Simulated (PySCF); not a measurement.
# C2H9BO2Si (SMILES B[SiH](OC)OC): what the fields show

Input

```
{"job": {"kind": "nmr", "xc": "PBE0", "basis": "pcSseg-1"}, "charge": 0, "multiplicity": 1}
B     -1.174295     2.029602    -0.327629
Si    -0.061297     0.572772     0.343938
O      1.446061     0.792982    -0.224322
C      2.543555    -0.067311    -0.117330
O     -0.471102    -0.929180    -0.192009
C     -1.683604    -1.598242    -0.035775
H     -2.336549     1.900623    -0.379979
H     -0.749035     3.068188    -0.646406
H     -0.015488     0.456452     1.828471
H      2.938451    -0.051913     0.901487
H      3.313148     0.280119    -0.808121
H      2.261877    -1.090536    -0.369359
H     -1.647413    -2.510030    -0.634329
H     -2.521269    -0.981840    -0.372367
H     -1.847452    -1.863696     1.011818
```

Command:

```sh
OMP_NUM_THREADS=1 python probes_run.py task.json out
```

Geometry: GFN2-xTB.

These are results of PBE0/pcSseg-1, SCF density, gas phase, non-relativistic in PySCF 2.14.0, not measurements.

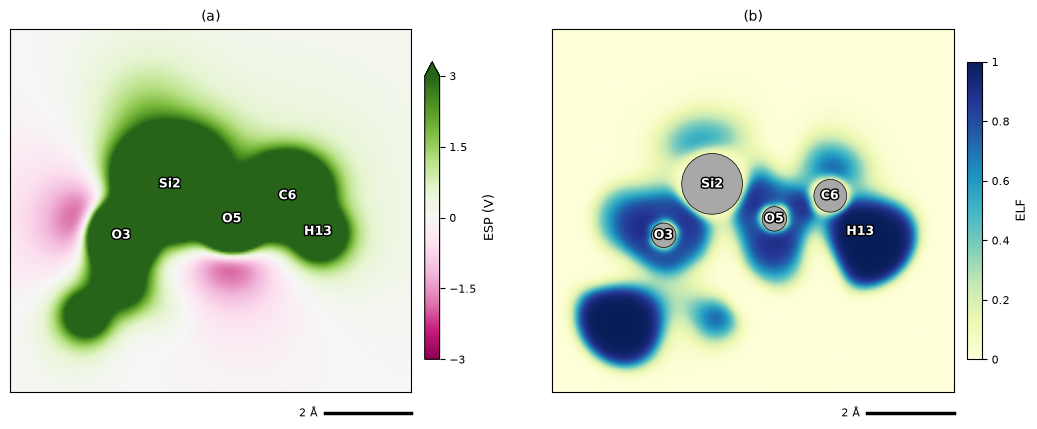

Figure 1. (a) electrostatic potential; (b) electron localisation function on the plane of atoms O3, Si2 and O5. Grey discs cover the atomic cores in the ELF map.

Question: What do the fields say about this system?

Answer:
- The plane passes through Si, O, C and H nuclei.
- C–O (1.39 Å): the ELF peaks at about 0.85 between the atoms (a polar covalent bond).
- Si–O (1.63 Å): the ELF peaks at about 0.85 between the atoms, as expected for a short, strongly polar bond.
- C–H (1.09 Å): the ELF climbs to about 1 towards the hydrogen, as it does in any bond to H; a covalent bond by its length.
- The ELF also peaks beside O5 and O3, away from the bonds: lone-pair regions.
- In this plane, outside the dense part of the molecule, the potential is most negative (−1.9 V) near O5.

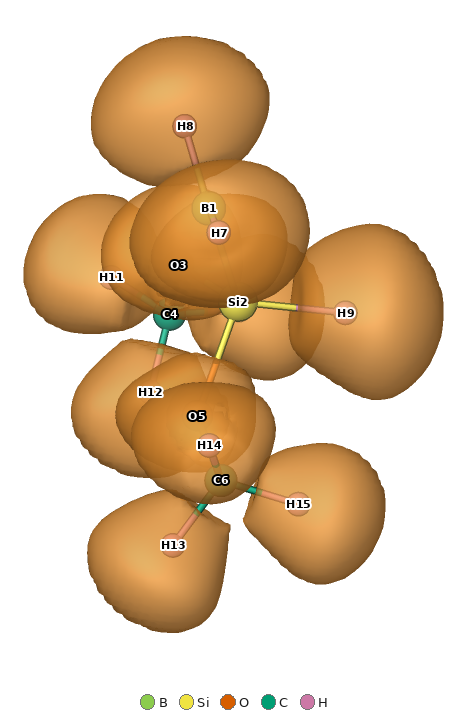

Figure 2. Isosurface of the electron localisation function at 0.75 (orange), seen at an oblique angle. Core shells and regions of very low density are left out.

Question: Describe the localisation domains.

Answer: At this value the surface marks out one region between bonded B–Si atoms (shared pairs), nine regions around hydrogen nuclei and two regions on O in which the atom's valence shell and bonds are merged.

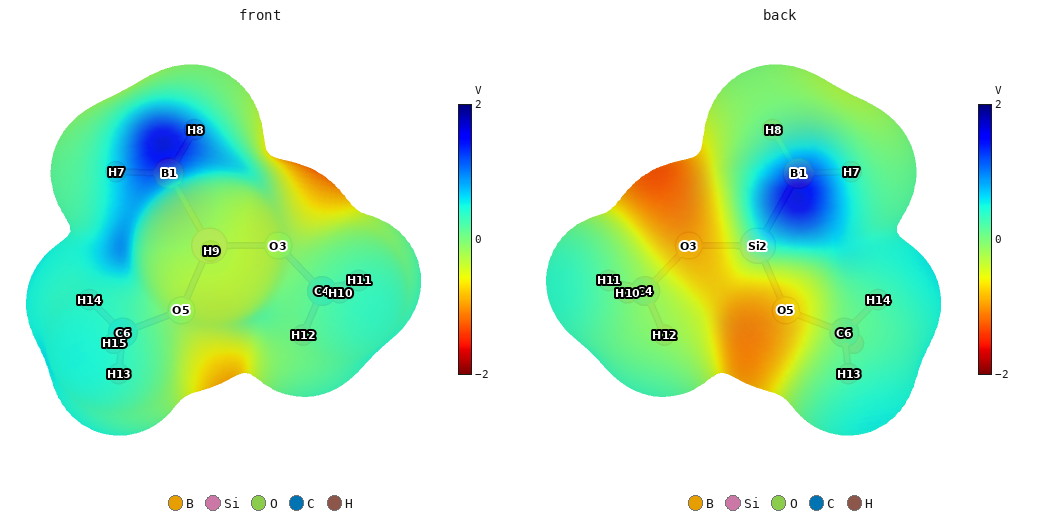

Figure 3. The electrostatic potential painted on the density surface at 0.001 e/bohr³, seen from the front and from behind; the colour scale runs from red (negative) to blue (positive).

Question: Which sites attract a positive test charge, and which a negative one?

Answer: A positive charge is drawn to the negative regions and a negative charge to the positive ones. The most negative region (about −1.3 V) lies over O3, the most positive (about +1.6 V) over B1. O3 is a likely acceptor of a hydrogen bond.

Timing: the PBE0/pcSseg-1 NMR shielding run behind this (15 atoms in its input) needed 39 s of wall time on one thread of Arm Neoverse N1, with a peak memory of 0.72 GiB. The host was shared, so the time is rough.
